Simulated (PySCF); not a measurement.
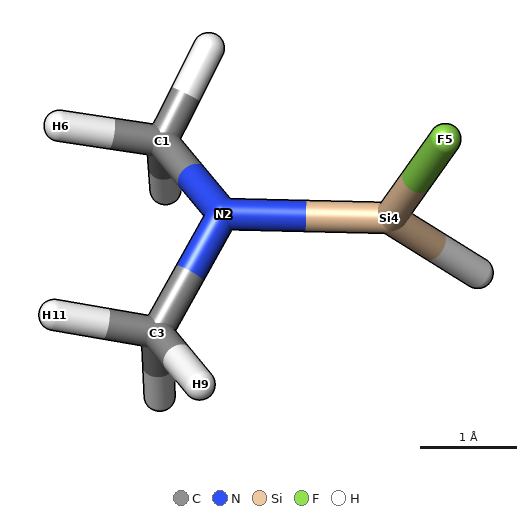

**Figure 1.** The starting structure (stick view, seen at a tilt; atoms are numbered from 1 in the order of the input).

Saddle-point search, with input and output: C2H7FNSi (charge −1) (part 1 of 2)

The run: saddle-point search of C2H7FNSi, charge −1, SMILES CN(C)[SiH-]F. Method and program: B3LYP-D3(BJ)/def2-SVP saddle search from the GFN2-xTB point and Hessian, gas phase (PySCF 2.14.0).

The run did not end well.

The program's output
```
step      E/eV     max force
  0    -14264.74144   1.7186
  1    -14264.92994   0.8240
  2    -14264.97797   0.4111
  3    -14265.00202   0.1830
  4    -14265.01501   0.2505
  5    -14265.02464   0.2779
  6    -14265.03220   0.4289
  7    -14265.00582   0.7325
  8    -14265.04226   0.1541
  9    -14265.04436   0.1830
 10    -14265.04647   0.2092
 11    -14265.04810   0.2384
 12    -14265.04607   0.3341
 13    -14265.04846   0.2767
 14    -14265.05058   0.1265
 15    -14265.05055   0.1370
 16    -14265.05016   0.1494
 17    -14265.05118   0.1367
 18    -14265.05067   0.1553
 19    -14265.05164   0.0595
 20    -14265.05175   0.0278
 21    -14265.05169   0.0630
 22    -14265.05179   0.0193
 23    -14265.05180   0.0210
 24    -14265.05114   0.1184
```

Trajectory as extended XYZ (Å, eV, eV/Å), 25 frames, from step=0 to step=24
```
12
Properties=species:S:1:pos:R:3:forces:R:3 step=0 energy=-14264.74144
C    -0.4097    1.2994    0.0433   -0.3340   0.4260   0.1780
N     0.0469   -0.0199    0.3399    0.1810  -0.0330  -0.4070
C    -0.9494   -0.9780   -0.0153   -0.4930  -0.2410   0.1610
Si    1.6964   -0.4009   -0.0425    0.6070  -0.1860   1.5970
F     2.5740   -0.6457    1.3862    0.3480  -0.0770  -0.0490
H    -1.3695    1.4994    0.5516   -0.4790   0.2350   0.1300
H    -0.5806    1.4627   -1.0409   -0.0970   0.1730  -0.2440
H     0.3246    2.0267    0.3819    0.2070   0.2840   0.0050
H    -0.6227   -1.9731    0.2780    0.0570  -0.3450  -0.0120
H    -1.1639   -0.9935   -1.1040   -0.1610  -0.0990  -0.2490
H    -1.9025   -0.7514    0.4947   -0.5340  -0.0030   0.1220
H     2.3563   -0.5256   -1.2729    0.6970  -0.1340  -1.2310
12
Properties=species:S:1:pos:R:3:forces:R:3 step=1 energy=-14264.92994
C    -0.4282    1.3163    0.0328   -0.1700   0.1460   0.0570
N     0.0569   -0.0210    0.2609    0.1620  -0.0300  -0.2180
C    -0.9739   -0.9842   -0.0294   -0.2230  -0.0610   0.0550
Si    1.7426   -0.4138   -0.0021    0.1890  -0.0570   0.8000
F     2.6590   -0.6539    1.4058    0.0500  -0.0130  -0.0150
H    -1.3798    1.4941    0.5800   -0.2010   0.1270   0.0620
H    -0.6404    1.5247   -1.0429   -0.0630   0.0800  -0.0610
H     0.3149    2.0432    0.3679    0.1220   0.1280  -0.0050
H    -0.6393   -1.9841    0.2559    0.0540  -0.1670  -0.0100
H    -1.2461   -1.0175   -1.1114   -0.0940  -0.0390  -0.0630
H    -1.9100   -0.7452    0.5215   -0.2370  -0.0280   0.0550
H     2.4444   -0.5586   -1.2390    0.4110  -0.0840  -0.6570
12
Properties=species:S:1:pos:R:3:forces:R:3 step=2 energy=-14264.97797
C    -0.4352    1.3267    0.0177   -0.0950   0.0760  -0.0070
N     0.0679   -0.0187    0.1962   -0.0430  -0.0220  -0.1830
C    -0.9842   -0.9902   -0.0294   -0.0950   0.0010  -0.0290
Si    1.7671   -0.4151   -0.0044    0.0290  -0.0410   0.4080
F     2.6298   -0.7042    1.4278    0.0400   0.0120   0.0020
H    -1.3740    1.4950    0.5995   -0.0410   0.0490   0.0080
H    -0.6846    1.5688   -1.0480   -0.0320   0.0010   0.0700
H     0.3202    2.0487    0.3460    0.0660   0.0570  -0.0230
H    -0.6330   -1.9859    0.2621    0.0200  -0.0760  -0.0410
H    -1.3101   -1.0517   -1.1010   -0.0100   0.0070   0.0870
H    -1.9025   -0.7453    0.5584   -0.0380  -0.0230   0.0060
H     2.5386   -0.5281   -1.2250    0.1980  -0.0410  -0.2970
12
Properties=species:S:1:pos:R:3:forces:R:3 step=3 energy=-14265.00202
C    -0.4419    1.3318    0.0121   -0.0660   0.0380  -0.0300
N     0.0727   -0.0220    0.1382   -0.0530   0.0550  -0.1260
C    -0.9914   -0.9914   -0.0487   -0.1140  -0.0340  -0.0010
Si    1.7825   -0.4215    0.0083    0.0150   0.0190   0.1280
F     2.6170   -0.6536    1.4686   -0.0170  -0.0020   0.0050
H    -1.3471    1.5013    0.6560    0.1350  -0.0220  -0.0730
H    -0.7624    1.5895   -1.0355    0.0270  -0.0500   0.1740
H     0.3422    2.0452    0.3007   -0.0420  -0.0100  -0.0580
H    -0.6154   -1.9957    0.1905   -0.0230   0.0330  -0.0490
H    -1.3837   -1.0235   -1.1022    0.0270   0.0280   0.1560
H    -1.8806   -0.7695    0.6018    0.1200  -0.0490  -0.0910
H     2.6082   -0.5906   -1.1897   -0.0100  -0.0060  -0.0350
12
Properties=species:S:1:pos:R:3:forces:R:3 step=4 energy=-14265.01501
C    -0.4419    1.3300   -0.0039   -0.0360   0.1430   0.0060
N     0.0776   -0.0206    0.1056    0.0290  -0.0310  -0.0710
C    -0.9926   -0.9893   -0.0581   -0.0680  -0.0860  -0.0360
Si    1.7925   -0.4239    0.0381   -0.1000   0.0130   0.0520
F     2.5844   -0.6662    1.5215   -0.0320   0.0210  -0.0410
H    -1.2986    1.5155    0.7054    0.2040  -0.0110  -0.1450
H    -0.8438    1.5593   -1.0314    0.0410  -0.0310   0.2040
H     0.3699    2.0477    0.2046   -0.1830  -0.1120  -0.0480
H    -0.5894   -2.0029    0.1054   -0.1130   0.1730  -0.0450
H    -1.4479   -0.9646   -1.0895    0.0640  -0.0050   0.2210
H    -1.8469   -0.8063    0.6539    0.1920  -0.0640  -0.1370
H     2.6368   -0.5788   -1.1516    0.0020  -0.0080   0.0410
12
Properties=species:S:1:pos:R:3:forces:R:3 step=5 energy=-14265.02464
C    -0.4448    1.3295   -0.0056   -0.0810  -0.0070  -0.0650
N     0.0860   -0.0251    0.0605   -0.1270   0.1100  -0.0780
C    -0.9930   -0.9875   -0.0801   -0.0620  -0.0440  -0.0520
Si    1.7960   -0.4305    0.0456    0.0900  -0.0320  -0.0120
F     2.5583   -0.5934    1.5573   -0.0510  -0.0140  -0.0630
H    -1.2496    1.5147    0.7627    0.2160  -0.0450  -0.1690
H    -0.9222    1.5586   -1.0030    0.1010  -0.0450   0.2510
H     0.3768    2.0437    0.1504   -0.1010  -0.0310  -0.0340
H    -0.5843   -2.0049    0.0219   -0.0780   0.1180  -0.0110
H    -1.5034   -0.9181   -1.0827    0.0780  -0.0150   0.2090
H    -1.8071   -0.8333    0.6819    0.1480  -0.0560  -0.1160
H     2.6873   -0.6537   -1.1089   -0.1330   0.0600   0.1400
12
Properties=species:S:1:pos:R:3:forces:R:3 step=6 energy=-14265.03220
C    -0.4415    1.3288   -0.0320    0.0690   0.0860  -0.0060
N     0.0880   -0.0187    0.0299   -0.0040  -0.1350  -0.0440
C    -0.9931   -0.9863   -0.0782   -0.1430  -0.0340   0.0100
Si    1.7994   -0.4257    0.0691   -0.1050   0.0320  -0.0880
F     2.5144   -0.6625    1.5877    0.0000   0.0100   0.0520
H    -1.2074    1.5241    0.7608    0.0300   0.0260   0.0020
H    -0.9568    1.5373   -1.0042   -0.0170   0.0070   0.0250
H     0.3826    2.0499    0.0751   -0.0890  -0.0690   0.0080
H    -0.5645   -2.0030   -0.0371   -0.1480   0.2010  -0.0210
H    -1.5678   -0.8785   -1.0480    0.1550  -0.0570   0.3240
H    -1.7639   -0.8734    0.7464    0.2910  -0.0560  -0.3100
H     2.7106   -0.5922   -1.0696   -0.0380  -0.0110   0.0480
12
Properties=species:S:1:pos:R:3:forces:R:3 step=7 energy=-14265.00582
C    -0.4439    1.3318   -0.0330   -0.2330   0.3180  -0.0220
N     0.0920   -0.0180    0.0043   -0.0790   0.0230  -0.0350
C    -0.9871   -0.9871   -0.0891    0.3420   0.2230   0.0030
Si    1.7988   -0.4251    0.0703    0.0240   0.0260   0.0500
F     2.4779   -0.6941    1.6076   -0.0330   0.0500  -0.0920
H    -1.1560    1.5461    0.8383    0.4250  -0.0770  -0.5400
H    -1.0543    1.5292   -0.9835    0.3800  -0.0880   0.6200
H     0.4074    2.0475    0.0017   -0.4470  -0.2540  -0.0090
H    -0.5848   -1.9929   -0.0221    0.1930  -0.3480   0.0240
H    -1.5368   -0.9080   -1.0418   -0.2550   0.0580  -0.4360
H    -1.7486   -0.8598    0.6990   -0.2660   0.0850   0.3720
H     2.7354   -0.5694   -1.0516   -0.0520  -0.0180   0.0640
12
Properties=species:S:1:pos:R:3:forces:R:3 step=8 energy=-14265.04226
C    -0.4411    1.3304   -0.0326    0.0010  -0.0990  -0.0070
N     0.0912   -0.0218    0.0034   -0.0660   0.0330  -0.0310
C    -0.9900   -0.9878   -0.0870   -0.0720   0.0260  -0.0310
Si    1.7991   -0.4259    0.0654   -0.0280   0.0070   0.0090
F     2.4875   -0.6493    1.6026   -0.0060   0.0100  -0.0360
H    -1.1776    1.5297    0.7869    0.0270  -0.0220   0.0060
H    -0.9896    1.5442   -0.9843   -0.0140   0.0050   0.0030
H     0.3848    2.0443    0.0535    0.0420   0.0430  -0.0020
H    -0.5715   -2.0020   -0.0468   -0.0250   0.0250  -0.0040
H    -1.5767   -0.8897   -1.0419    0.0760   0.0010   0.1340
H    -1.7434   -0.8716    0.7387    0.1040  -0.0250  -0.0900
H     2.7273   -0.6005   -1.0578   -0.0370  -0.0040   0.0500
12
Properties=species:S:1:pos:R:3:forces:R:3 step=9 energy=-14265.04436
C    -0.4408    1.3275   -0.0324    0.0220   0.1730  -0.0190
N     0.0884   -0.0209   -0.0108    0.1340  -0.0030  -0.0210
C    -0.9869   -0.9859   -0.1003    0.0080  -0.1720   0.0240
Si    1.7928   -0.4290    0.0809   -0.0970   0.0110  -0.1000
F     2.4792   -0.6158    1.6158    0.0420  -0.0140   0.1360
H    -1.1401    1.5319    0.8217    0.0680   0.0020  -0.0740
H    -1.0337    1.5368   -0.9632    0.0330  -0.0150   0.0940
H     0.3946    2.0455    0.0104   -0.1460  -0.1100   0.0090
H    -0.5664   -2.0038   -0.0859   -0.0550   0.1420   0.0090
H    -1.5809   -0.8683   -1.0402   -0.0500   0.0040  -0.0190
H    -1.7240   -0.8878    0.7362   -0.0080  -0.0220   0.0030
H     2.7178   -0.6303   -1.0323    0.0500   0.0050  -0.0430
12
Properties=species:S:1:pos:R:3:forces:R:3 step=10 energy=-14265.04647
C    -0.4395    1.3311   -0.0432   -0.0940  -0.1460   0.0020
N     0.0963   -0.0200   -0.0562   -0.1590   0.0140   0.0070
C    -0.9872   -0.9882   -0.1086   -0.1190   0.1720   0.0040
Si    1.7955   -0.4286    0.0753    0.1260  -0.0310   0.1400
F     2.4437   -0.6151    1.6432   -0.0670   0.0160  -0.1760
H    -1.1058    1.5260    0.8352    0.0180  -0.0200  -0.0080
H    -1.0657    1.5484   -0.9457    0.0130  -0.0110   0.0130
H     0.3876    2.0434   -0.0141    0.1240   0.1190  -0.0190
H    -0.5635   -1.9961   -0.1077    0.0260  -0.1180  -0.0460
H    -1.6252   -0.8634   -1.0261    0.0880  -0.0270   0.1260
H    -1.6948   -0.9015    0.7602    0.0960   0.0130  -0.0910
H     2.7587   -0.6361   -1.0123   -0.0510   0.0180   0.0470
12
Properties=species:S:1:pos:R:3:forces:R:3 step=11 energy=-14265.04810
C    -0.4398    1.3280   -0.0494    0.1520   0.1770  -0.0490
N     0.0935   -0.0200   -0.0705    0.0450  -0.0360   0.0060
C    -0.9890   -0.9852   -0.1105    0.1020  -0.1900  -0.0410
Si    1.7934   -0.4244    0.0897    0.0100   0.0180  -0.1650
F     2.4199   -0.6385    1.6477    0.0290  -0.0080   0.1490
H    -1.0699    1.5330    0.8527    0.0140   0.0170   0.0020
H    -1.1010    1.5314   -0.9296   -0.0080   0.0010   0.0160
H     0.3964    2.0483   -0.0691   -0.1770  -0.1430   0.0330
H    -0.5671   -2.0029   -0.1412   -0.0630   0.1570   0.0330
H    -1.6415   -0.8540   -1.0091   -0.0310   0.0370  -0.0160
H    -1.6718   -0.9044    0.7708   -0.0150  -0.0270   0.0280
H     2.7771   -0.6111   -0.9815   -0.0570  -0.0050   0.0050
12
Properties=species:S:1:pos:R:3:forces:R:3 step=12 energy=-14265.04607
C    -0.4324    1.3281   -0.0596   -0.2490  -0.0980   0.0880
N     0.1008   -0.0219   -0.0954   -0.0040   0.0140  -0.0110
C    -0.9815   -0.9886   -0.1218   -0.1500   0.1370   0.0420
Si    1.7995   -0.4278    0.0966   -0.1930   0.0200   0.2720
F     2.3880   -0.6232    1.6870   -0.0240   0.0220  -0.1940
H    -1.0300    1.5358    0.8710    0.0680  -0.0220  -0.1490
H    -1.1325    1.5264   -0.9167    0.1130  -0.0030   0.1190
H     0.3943    2.0423   -0.0976    0.0900   0.0930  -0.0410
H    -0.5624   -1.9988   -0.1720    0.0190  -0.0640  -0.0330
H    -1.6646   -0.8322   -1.0011    0.0860  -0.0400   0.1210
H    -1.6416   -0.9253    0.7858    0.0670  -0.0200  -0.1170
H     2.7625   -0.6148   -0.9760    0.1770  -0.0400  -0.0960
12
Properties=species:S:1:pos:R:3:forces:R:3 step=13 energy=-14265.04846
C    -0.4393    1.3298   -0.0551    0.2360   0.0730  -0.0660
N     0.0951   -0.0198   -0.1061   -0.0660   0.0260   0.0420
C    -0.9869   -0.9877   -0.1237    0.1170  -0.1530  -0.0470
Si    1.7864   -0.4267    0.0961    0.2260  -0.0490  -0.1520
F     2.3783   -0.5981    1.6776    0.0070  -0.0060   0.0700
H    -1.0152    1.5393    0.8772   -0.0330   0.0080   0.0780
H    -1.1449    1.5303   -0.8954   -0.0740   0.0150  -0.0730
H     0.3931    2.0486   -0.1192   -0.1150  -0.0930   0.0320
H    -0.5587   -2.0000   -0.2039   -0.0850   0.1410   0.0160
H    -1.6769   -0.8202   -0.9861   -0.0530  -0.0120  -0.0280
H    -1.6309   -0.9473    0.7897    0.0060   0.0060   0.0260
H     2.7999   -0.6482   -0.9511   -0.1660   0.0430   0.1020
12
Properties=species:S:1:pos:R:3:forces:R:3 step=14 energy=-14265.05058
C    -0.4343    1.3286   -0.0598   -0.1240  -0.0190   0.0160
N     0.0983   -0.0208   -0.1183    0.0360  -0.0030   0.0060
C    -0.9834   -0.9886   -0.1324   -0.0640   0.0650   0.0130
Si    1.7942   -0.4280    0.1048   -0.0830   0.0360  -0.0730
F     2.3757   -0.5857    1.6915    0.0070  -0.0150   0.0550
H    -0.9967    1.5353    0.8884    0.0290  -0.0090  -0.0680
H    -1.1627    1.5325   -0.8893    0.0760  -0.0270   0.0650
H     0.3905    2.0463   -0.1292    0.0420   0.0310  -0.0110
H    -0.5646   -1.9969   -0.2168    0.0290  -0.0560  -0.0150
H    -1.6896   -0.8184   -0.9856    0.0360  -0.0050   0.0310
H    -1.6169   -0.9503    0.7903    0.0100  -0.0010  -0.0100
H     2.7895   -0.6540   -0.9435    0.0060   0.0020  -0.0080
```

The PySCF run behind this (12 atoms in its input) lasted 2.4 min of wall time on one thread of Arm Neoverse V1, with a peak memory of 0.55 GiB. The host was shared with other jobs, which can slow a run.
